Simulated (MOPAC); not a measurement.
Frequency calculation, with input and output: C$_{2}$H$_{7}$BOS (part 1 of 4)

- system: C$_{2}$H$_{7}$BOS, SMILES CSB(C)O
- method: AM1, closed shell (MOPAC 23.2.5)

The geometry was optimised with AM1.

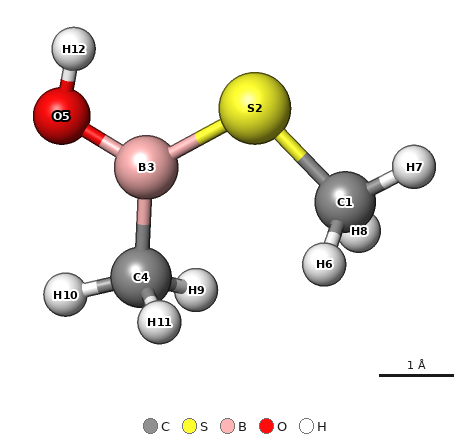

*The structure as given in the input (ball-and-stick view, seen at a tilt; atoms are numbered from 1 in the order of the input).*

Bond lengths as drawn: B–C 1.54 Å, B–O 1.34 Å, B–S 1.78 Å, C–H 1.11 Å, C–S 1.76 Å and H–O 0.96 Å.

## Input file (c2h7bos.mop)
```
AM1 FORCE THERMO THREADS=1 AUX(PRECISION=6)
C2H7BOS

C -1.376375 1 0.167619 1 1.260528 1
S -0.418491 1 1.419671 1 0.473842 1
B 0.698897 1 0.528379 1 -0.585311 1
C 0.729301 1 -1.009925 1 -0.706888 1
O 1.586357 1 1.194546 1 -1.343748 1
H -1.939878 1 -0.442676 1 0.521199 1
H -2.094502 1 0.705243 1 1.921216 1
H -0.742143 1 -0.507240 1 1.876120 1
H 0.925138 1 -1.430822 1 0.301259 1
H 1.530698 1 -1.305921 1 -1.415526 1
H -0.262118 1 -1.342484 1 -1.079213 1
H 1.476252 1 2.138330 1 -1.188234 1
```

Command:
```bash
mopac c2h7bos.mop
```

## What the program printed
```
MOPAC v23.2.5
AM1 CALCULATION RESULTS

 *  AM1        - The AM1 Hamiltonian to be used
 *  FORCE      - FORCE CALCULATION SPECIFIED
 *  THREADS=1  - MULTI-THREADING NOT USED
 *  AUX        - OUTPUT AUXILIARY INFORMATION
 *  THERMO     - THERMODYNAMIC QUANTITIES TO BE CALCULATED
AM1 FORCE THERMO THREADS=1 AUX(PRECISION=6)
 C2H7BOS

   ATOM   CHEMICAL          X               Y               Z
  NUMBER   SYMBOL      (ANGSTROMS)     (ANGSTROMS)     (ANGSTROMS)

     1       C         -1.37637500  *   0.16761900  *   1.26052800  *
     2       S         -0.41849100  *   1.41967100  *   0.47384200  *
     3       B          0.69889700  *   0.52837900  *  -0.58531100  *
     4       C          0.72930100  *  -1.00992500  *  -0.70688800  *
     5       O          1.58635700  *   1.19454600  *  -1.34374800  *
     6       H         -1.93987800  *  -0.44267600  *   0.52119900  *
     7       H         -2.09450200  *   0.70524300  *   1.92121600  *
     8       H         -0.74214300  *  -0.50724000  *   1.87612000  *
     9       H          0.92513800  *  -1.43082200  *   0.30125900  *
    10       H          1.53069800  *  -1.30592100  *  -1.41552600  *
    11       H         -0.26211800  *  -1.34248400  *  -1.07921300  *
    12       H          1.47625200  *   2.13833000  *  -1.18823400  *

          CARTESIAN COORDINATES

    NO.       ATOM           X           Y           Z

     1         C         -1.3764      0.1676      1.2605
     2         S         -0.4185      1.4197      0.4738
     3         B          0.6989      0.5284     -0.5853
     4         C          0.7293     -1.0099     -0.7069
     5         O          1.5864      1.1945     -1.3437
     6         H         -1.9399     -0.4427      0.5212
     7         H         -2.0945      0.7052      1.9212
     8         H         -0.7421     -0.5072      1.8761
     9         H          0.9251     -1.4308      0.3013
    10         H          1.5307     -1.3059     -1.4155
    11         H         -0.2621     -1.3425     -1.0792
    12         H          1.4763      2.1383     -1.1882

           Empirical Formula: C2 H7 O S B  =    12 atoms

      MOLECULAR POINT GROUP   :   Cs

      RHF CALCULATION, NO. OF DOUBLY OCCUPIED LEVELS = 15

          HEAT OF FORMATION =    -106.058098 KCALS/MOLE

          CARTESIAN COORDINATE DERIVATIVES

   NUMBER  ATOM         X            Y            Z

     1       C     -0.001382    -0.003959     0.001294
     2       S      0.004557     0.002668    -0.005428
     3       B     -0.001073    -0.000707    -0.000315
     4       C      0.001307     0.000356    -0.003416
     5       O     -0.000522    -0.001608     0.003363
     6       H     -0.001451    -0.008643     0.007836
     7       H     -0.000259     0.002425    -0.003030
     8       H     -0.005546     0.003699     0.004348
     9       H      0.002230     0.002753    -0.004178
    10       H      0.001299    -0.000259    -0.000617
    11       H      0.002476     0.000002    -0.003858
    12       H     -0.001635     0.003274     0.004000

 DIPOLE           X         Y         Z       TOTAL
 POINT-CHG.    -0.539    -0.534     0.006     0.759
 HYBRID        -0.774     0.477     0.001     0.909
 SUM           -1.313    -0.057     0.007     1.314

          GRADIENT NORM =   0.02013

          MOLECULAR WEIGHT =   89.95

          ROTATIONAL CONSTANTS IN CM(-1)

          A =    0.21161082   B =    0.09881215   C =    0.06919742

           PRINCIPAL MOMENTS OF INERTIA IN UNITS OF 10**(-40)*GRAM-CM**2

          A =      132.2841   B =      283.2926   C =      404.5346

          ORIENTATION OF MOLECULE IN FORCE CALCULATION

    NO.       ATOM         X         Y         Z

     1          C      -1.7397   -1.0809   -0.0002
     2          S       0.0221   -1.0809   -0.0002
     3          B       0.4691    0.6410   -0.0002
     4          C      -0.5532    1.7972    0.0010
     5          O       1.7637    1.0025   -0.0003
     6          H      -2.1497   -0.5695    0.8981
     7          H      -2.0431   -2.1529    0.0131
     8          H      -2.1494   -0.5923   -0.9113
     9          H      -1.1960    1.6889   -0.8973
    10          H      -0.0115    2.7657   -0.0215
    11          H      -1.1623    1.7131    0.9252
    12          H       2.3051    0.2063   -0.0001

    FIRST DERIVATIVES WILL BE USED IN THE CALCULATION OF SECOND DERIVATIVES

          ESTIMATED TIME TO COMPLETE CALCULATION =        0.56 SECONDS

    FOR POINT-GROUP Cs   THERE ARE   2 UNIQUE SYMMETRY FUNCTIONS.

 STEP:   1 TIME =     0.00 SECS, INTEGRAL =      0.00 TIME LEFT: 172799.99
 STEP:   2 TIME =     0.00 SECS, INTEGRAL =      0.01 TIME LEFT: 172799.98
 STEP:   3 TIME =     0.00 SECS, INTEGRAL =      0.01 TIME LEFT: 172799.98
 STEP:   4 TIME =     0.00 SECS, INTEGRAL =      0.01 TIME LEFT: 172799.98
 STEP:   5 TIME =     0.00 SECS, INTEGRAL =      0.01 TIME LEFT: 172799.98
 STEP:   6 TIME =     0.00 SECS, INTEGRAL =      0.01 TIME LEFT: 172799.98
 STEP:   7 TIME =     0.00 SECS, INTEGRAL =      0.02 TIME LEFT: 172799.98
 STEP:   8 TIME =     0.00 SECS, INTEGRAL =      0.02 TIME LEFT: 172799.97
 STEP:   9 TIME =     0.00 SECS, INTEGRAL =      0.02 TIME LEFT: 172799.97
 STEP:  10 TIME =     0.00 SECS, INTEGRAL =      0.03 TIME LEFT: 172799.96
 STEP:  11 TIME =     0.00 SECS, INTEGRAL =      0.03 TIME LEFT: 172799.96
 STEP:  12 TIME =     0.00 SECS, INTEGRAL =      0.04 TIME LEFT: 172799.96
 STEP:  13 TIME =     0.00 SECS, INTEGRAL =      0.04 TIME LEFT: 172799.95
 STEP:  14 TIME =     0.00 SECS, INTEGRAL =      0.04 TIME LEFT: 172799.95
 STEP:  15 TIME =     0.00 SECS, INTEGRAL =      0.05 TIME LEFT: 172799.95
 STEP:  16 TIME =     0.00 SECS, INTEGRAL =      0.05 TIME LEFT: 172799.94
 STEP:  17 TIME =     0.00 SECS, INTEGRAL =      0.05 TIME LEFT: 172799.94
 STEP:  18 TIME =     0.00 SECS, INTEGRAL =      0.06 TIME LEFT: 172799.93
 STEP:  19 TIME =     0.00 SECS, INTEGRAL =      0.06 TIME LEFT: 172799.93
 STEP:  20 TIME =     0.00 SECS, INTEGRAL =      0.07 TIME LEFT: 172799.93
 STEP:  21 TIME =     0.00 SECS, INTEGRAL =      0.07 TIME LEFT: 172799.92
 STEP:  22                       INTEGRAL =      0.07 TIME LEFT: 172799.92
 STEP:  23                       INTEGRAL =      0.07 TIME LEFT: 172799.92
 STEP:  24                       INTEGRAL =      0.07 TIME LEFT: 172799.92
 STEP:  25 TIME =     0.00 SECS, INTEGRAL =      0.07 TIME LEFT: 172799.92
 STEP:  26 TIME =     0.00 SECS, INTEGRAL =      0.08 TIME LEFT: 172799.91
 STEP:  27 TIME =     0.00 SECS, INTEGRAL =      0.08 TIME LEFT: 172799.91
 STEP:  28 TIME =     0.00 SECS, INTEGRAL =      0.09 TIME LEFT: 172799.91
 STEP:  29 TIME =     0.00 SECS, INTEGRAL =      0.09 TIME LEFT: 172799.90
 STEP:  30 TIME =     0.00 SECS, INTEGRAL =      0.09 TIME LEFT: 172799.90
 STEP:  31                       INTEGRAL =      0.09 TIME LEFT: 172799.90
 STEP:  32                       INTEGRAL =      0.09 TIME LEFT: 172799.90
 STEP:  33                       INTEGRAL =      0.09 TIME LEFT: 172799.90
 STEP:  34 TIME =     0.00 SECS, INTEGRAL =      0.09 TIME LEFT: 172799.90
 STEP:  35 TIME =     0.00 SECS, INTEGRAL =      0.09 TIME LEFT: 172799.90
 STEP:  36 TIME =     0.00 SECS, INTEGRAL =      0.09 TIME LEFT: 172799.90

(To convert to Hartree/Bohr^2, multiply by (10^(-21) x N x a0^2)/(4.184 x 627.51) =  0.0642)

           FORCE MATRIX IN MILLIDYNES/ANGSTROM

                  C  1       S  2       B  3       C  4       O  5       H  6
 ------------------------------------------------------------------------------
     C    1  12.008403
     S    2   2.352057   6.210637
     B    3   0.362611   3.122017  13.720223
     C    4   0.041557   0.390008   5.917060  14.745403
     O    5   0.153614   0.794609   6.778675   0.919524  11.741948
     H    6   4.674608   0.588424   0.032276   0.007710   0.020626   5.449587
     H    7   4.648511   0.542192   0.095221   0.007559   0.035885   0.548731
     H    8   4.674184   0.586536   0.032151   0.007718   0.020478   0.560737
     H    9   0.008071   0.028221   0.462698   4.713426   0.053539   0.001828
     H   10   0.009173   0.067137   0.469290   4.731852   0.035426   0.001033
     H   11   0.008132   0.029350   0.461860   4.710631   0.051196   0.009626
     H   12   0.024702   0.055661   0.959388   0.141306   6.545399   0.004032

                  H  7       H  8       H  9       H 10       H 11       H 12
 ------------------------------------------------------------------------------
     H    7   5.439380
     H    8   0.549113   5.449587
     H    9   0.001156   0.009974   5.481662
     H   10   0.001745   0.001020   0.550406   5.500044
     H   11   0.001116   0.001850   0.560763   0.550604   5.481662
     H   12   0.006133   0.003984   0.022813   0.005210   0.022560   6.850283

          HEAT OF FORMATION =    -106.058098 KCALS/MOLE

          ZERO POINT ENERGY      59.516 KCAL/MOL

         NOTE: SYSTEM IS NOT A GROUND STATE, THEREFORE ZERO POINT
         ENERGY IS NOT MEANINGFULL. ZERO POINT ENERGY PRINTED
         DOES NOT INCLUDE THE  1 IMAGINARY FREQUENCIES

           NORMAL COORDINATE ANALYSIS (Total motion = 1 Angstrom)

   Root No.       1         2         3         4         5         6         7         8

                 1 A"      2 A"      3 A"      1 A'      2 A'      3 A'      4 A"      5 A"

                -210.5      25.1     118.6     168.8     326.9     369.2     426.0     589.5

           1    0.0000   -0.0000   -0.0000    0.0046   -0.0335   -0.0387   -0.0000    0.0000
           2   -0.0000    0.0000    0.0000    0.0894   -0.0376   -0.0242    0.0001   -0.0000
           3    0.0221   -0.0179   -0.0795    0.0001   -0.0000    0.0000   -0.0037   -0.0010
           4   -0.0000    0.0000    0.0000    0.0073   -0.0296   -0.0289   -0.0000    0.0000
           5    0.0000   -0.0000   -0.0000   -0.0185    0.0422   -0.0403    0.0000    0.0000
           6   -0.0033    0.0049    0.0562    0.0000    0.0001   -0.0000   -0.0171   -0.0088
           7    0.0000    0.0000    0.0000    0.0182    0.0596    0.0314    0.0001    0.0000
           8   -0.0000   -0.0000   -0.0000   -0.0227    0.0132   -0.0386   -0.0001   -0.0000
           9    0.0023    0.0044    0.0037   -0.0000   -0.0000   -0.0000    0.1522    0.0400
          10   -0.0000    0.0000    0.0000   -0.0345   -0.0105    0.0735    0.0001   -0.0000
          11   -0.0000   -0.0000   -0.0000   -0.0695   -0.0587    0.0031    0.0000   -0.0000
          12   -0.0102    0.0236    0.0417   -0.0001   -0.0001    0.0000   -0.0028    0.0096
          13    0.0000   -0.0000   -0.0000    0.0022    0.0615   -0.0074    0.0000   -0.0000
          14   -0.0000    0.0000    0.0000    0.0281    0.0088    0.1120   -0.0001    0.0000
          15   -0.0031   -0.0160   -0.0698    0.0000    0.0000    0.0000   -0.0364   -0.0690
          16    0.0108   -0.0119   -0.0671    0.0393   -0.0698   -0.0393    0.0029    0.0043
          17   -0.0559    0.1947   -0.0990    0.1189   -0.0724   -0.0278    0.0002    0.0019
          18    0.0583   -0.1320   -0.0543   -0.0010    0.0020    0.0010   -0.0029   -0.0003
          19   -0.0000    0.0001   -0.0001   -0.0707    0.0536   -0.0286   -0.0001    0.0000
          20    0.0000   -0.0001    0.0001    0.1114   -0.0640   -0.0277    0.0001   -0.0000
          21   -0.0373    0.2057   -0.2209    0.0001   -0.0001   -0.0000   -0.0041    0.0015
          22   -0.0107    0.0118    0.0671    0.0393   -0.0697   -0.0394   -0.0030   -0.0043
          23    0.0558   -0.1946    0.0991    0.1189   -0.0724   -0.0278   -0.0001   -0.0019
          24    0.0583   -0.1322   -0.0543    0.0011   -0.0021   -0.0009   -0.0029   -0.0003
          25    0.1819    0.0448    0.0033   -0.0299   -0.0014    0.0743    0.1355   -0.0053
          26    0.1228    0.0440    0.0337   -0.1048   -0.1326    0.0434   -0.2021    0.0159
          27   -0.1504   -0.0126    0.0353    0.0013    0.0013   -0.0037   -0.0791    0.0130
          28    0.0000    0.0000    0.0000   -0.0866   -0.1135    0.1342    0.0001   -0.0000
          29   -0.0001   -0.0000   -0.0000   -0.0410   -0.0039   -0.0286    0.0001   -0.0000
          30    0.2175    0.0969    0.0786   -0.0001   -0.0001    0.0000   -0.1426    0.0255
          31   -0.1820   -0.0448   -0.0033   -0.0299   -0.0015    0.0743   -0.1354    0.0053
          32   -0.1227   -0.0440   -0.0337   -0.1048   -0.1325    0.0434    0.2023   -0.0160
          33   -0.1504   -0.0126    0.0352   -0.0014   -0.0016    0.0037   -0.0789    0.0130
          34    0.0000   -0.0000   -0.0000    0.0332    0.0520    0.1092   -0.0000    0.0002
          35    0.0000    0.0000    0.0000    0.0495    0.0015    0.1952   -0.0000   -0.0003
          36   -0.0092   -0.0315   -0.0891    0.0000    0.0001    0.0000   -0.1212    0.7928

   Root No.       9        10        11        12        13        14        15        16

                 4 A'      5 A'      6 A'      6 A"      7 A"      7 A'      8 A'      9 A'

                 673.6     764.4     871.5     875.0     943.3     948.1    1187.0    1318.1

           1    0.0583    0.2071    0.0049    0.0000    0.0000   -0.0164   -0.0007    0.0028
           2    0.0167    0.0098    0.0020   -0.0001   -0.0001    0.0657   -0.0038    0.0028
           3   -0.0000   -0.0001    0.0001    0.0000    0.0665    0.0000   -0.0000    0.0001
           4   -0.0087   -0.0986   -0.0062    0.0001   -0.0001    0.0098    0.0021    0.0002
           5    0.0651   -0.0307   -0.0017    0.0000    0.0000   -0.0203    0.0098   -0.0012
           6   -0.0000    0.0000   -0.0001   -0.0051   -0.0143    0.0000   -0.0000    0.0000
           7   -0.0277    0.0127    0.0082   -0.0000    0.0000   -0.0006    0.0042   -0.0099
           8   -0.0972    0.0286    0.0038   -0.0000   -0.0000   -0.0015   -0.0726    0.0195
           9   -0.0000   -0.0000    0.0003    0.0963   -0.0013    0.0000   -0.0000   -0.0000
          10    0.0500   -0.0105   -0.0608    0.0001    0.0001   -0.0055   -0.0119   -0.0470
          11   -0.0740    0.0328   -0.0308    0.0001   -0.0000    0.0148    0.0268    0.0265
          12    0.0000   -0.0000    0.0000   -0.0711    0.0005   -0.0001    0.0000    0.0000
          13   -0.0727    0.0255    0.0458   -0.0002    0.0000    0.0003    0.0099    0.0002
          14   -0.0111    0.0109    0.0084    0.0001   -0.0001   -0.0029   -0.0194   -0.0227
          15    0.0000    0.0000   -0.0001   -0.0093   -0.0001    0.0001    0.0000   -0.0001
          16   -0.0100    0.1020   -0.0063    0.0024   -0.3891   -0.1874    0.0065   -0.0118
          17   -0.0291   -0.0200   -0.0060    0.0016   -0.0130   -0.1069    0.0077   -0.0138
          18   -0.0035   -0.0168   -0.0007    0.0002   -0.1196    0.0081   -0.0026    0.0028
          19    0.1551    0.1721    0.0267   -0.0000   -0.0009    0.3817   -0.0156   -0.0137
          20   -0.0172    0.0019   -0.0056   -0.0001    0.0002   -0.0647    0.0018    0.0061
          21   -0.0001   -0.0000   -0.0000    0.0053   -0.0924   -0.0004   -0.0001    0.0001
          22   -0.0101    0.1021   -0.0064   -0.0023    0.3897   -0.1860    0.0065   -0.0118
          23   -0.0290   -0.0200   -0.0058   -0.0017    0.0136   -0.1069    0.0077   -0.0138
          24    0.0036    0.0166    0.0010    0.0002   -0.1197   -0.0088    0.0025   -0.0027
          25    0.0513   -0.0088   -0.1095   -0.2031   -0.0025   -0.0088   -0.1016    0.1334
          26    0.0037   -0.0297    0.2227    0.2497    0.0016    0.0009    0.0999   -0.0992
          27   -0.0061    0.0032    0.0107    0.0562    0.0019    0.0029    0.0450   -0.0956
          28    0.1892   -0.1134    0.2439   -0.0011    0.0001   -0.0367   -0.1785    0.1556
          29   -0.1478    0.0863   -0.1850    0.0007   -0.0000    0.0309    0.1188   -0.0890
          30    0.0000   -0.0000    0.0004    0.0781   -0.0018   -0.0001    0.0001   -0.0001
          31    0.0513   -0.0088   -0.1081    0.2038    0.0027   -0.0089   -0.1016    0.1335
          32    0.0036   -0.0296    0.2209   -0.2517   -0.0016    0.0010    0.1000   -0.0993
          33    0.0063   -0.0034   -0.0095    0.0560    0.0019   -0.0032   -0.0449    0.0955
          34    0.0102    0.0084    0.0074   -0.0001    0.0000   -0.0025    0.2647    0.2376
          35    0.0472   -0.0002   -0.0180    0.0002   -0.0001   -0.0041    0.1659    0.1513
          36   -0.0000    0.0001   -0.0005   -0.0736    0.0008    0.0002    0.0000   -0.0001

   Root No.      17        18        19        20        21        22        23        24

                10 A'     11 A'      8 A"      9 A"     12 A'     13 A'     14 A'     15 A'

                1347.4    1355.9    1363.2    1374.8    1381.8    1414.5    1604.9    3077.9

           1   -0.0209   -0.0248   -0.0000   -0.0000    0.0235    0.0047    0.0012    0.0021
           2   -0.0104   -0.0102    0.0000    0.0000   -0.0391   -0.0021   -0.0050   -0.0521
           3   -0.0000    0.0000   -0.0396   -0.0065   -0.0001   -0.0000    0.0001   -0.0001
           4   -0.0031   -0.0037   -0.0000   -0.0000    0.0041   -0.0022   -0.0003   -0.0002
           5    0.0001   -0.0010    0.0000   -0.0000   -0.0003   -0.0095    0.0068   -0.0005
           6    0.0000    0.0000   -0.0001   -0.0001   -0.0000   -0.0000   -0.0000    0.0000
           7    0.0056    0.0002    0.0000    0.0000   -0.0072    0.1078    0.2021    0.0002
           8   -0.0045    0.0079   -0.0000   -0.0000   -0.0048    0.1216   -0.1017   -0.0000
           9   -0.0000   -0.0000   -0.0000    0.0001    0.0000    0.0000   -0.0001    0.0000
          10   -0.0151    0.0095    0.0000    0.0000   -0.0011    0.0316   -0.0895    0.0003
          11   -0.0172    0.0164   -0.0000    0.0000    0.0051   -0.0577    0.0986    0.0002
          12   -0.0001   -0.0000    0.0076   -0.0405   -0.0000    0.0000    0.0001   -0.0000
          13   -0.0008   -0.0029    0.0000    0.0000    0.0058   -0.0908   -0.0605   -0.0000
          14    0.0012   -0.0037   -0.0000   -0.0000    0.0023   -0.0441    0.0034    0.0001
          15    0.0000   -0.0000   -0.0002   -0.0002    0.0000    0.0000   -0.0001    0.0000
          16    0.0988    0.1211   -0.0929   -0.0171   -0.2179   -0.0383   -0.0030   -0.0814
          17    0.0895    0.0912   -0.1916   -0.0350    0.2520    0.0095   -0.0036    0.0791
          18   -0.0060    0.0036    0.0488    0.0094   -0.2496   -0.0242   -0.0019    0.1867
          19    0.1508    0.1711    0.0001   -0.0000    0.0230   -0.0094   -0.0317    0.1447
          20   -0.0495   -0.0556   -0.0001    0.0000   -0.0216    0.0022    0.0041    0.4782
          21   -0.0001   -0.0000    0.3748    0.0649   -0.0000   -0.0001    0.0001    0.0001
          22    0.0989    0.1211    0.0929    0.0172   -0.2177   -0.0383   -0.0031   -0.0815
          23    0.0894    0.0912    0.1915    0.0350    0.2519    0.0095   -0.0036    0.0793
          24    0.0059   -0.0036    0.0489    0.0093    0.2498    0.0242    0.0021   -0.1867
          25    0.1264   -0.0977    0.0118   -0.0679   -0.0031   -0.0593    0.0080   -0.0017
          26    0.0983   -0.0887    0.0332   -0.1952   -0.0200    0.1272   -0.0612   -0.0002
          27   -0.1037    0.0809   -0.0085    0.0515    0.0039    0.0388   -0.0328   -0.0029
          28   -0.0993    0.0926   -0.0000    0.0001    0.0151   -0.0451    0.1096   -0.0014
          29    0.0444   -0.0424    0.0000   -0.0001   -0.0062    0.0007   -0.0235   -0.0026
          30   -0.0001   -0.0001   -0.0679    0.3800    0.0001    0.0001   -0.0000   -0.0000
          31    0.1264   -0.0978   -0.0118    0.0680   -0.0031   -0.0593    0.0081   -0.0017
          32    0.0982   -0.0886   -0.0331    0.1952   -0.0199    0.1272   -0.0612   -0.0002
          33    0.1035   -0.0809   -0.0085    0.0516   -0.0039   -0.0386    0.0329    0.0028
          34   -0.0217    0.0354   -0.0000   -0.0000   -0.0065    0.1705   -0.2322    0.0001
          35   -0.0150    0.0244   -0.0000   -0.0001   -0.0059    0.1349   -0.1456   -0.0004
          36    0.0001   -0.0000    0.0005   -0.0015    0.0000    0.0000   -0.0001    0.0001

   Root No.      25        26        27        28        29        30

                10 A"     16 A'     11 A"     17 A'     18 A'     19 A'

                3082.6    3098.7    3099.5    3170.7    3176.6    3478.4
```

Run time: the MOPAC run behind this (12 atoms in its input) took 0.16 s (wall time) on one thread of Arm Neoverse V2. The host was shared with other jobs.
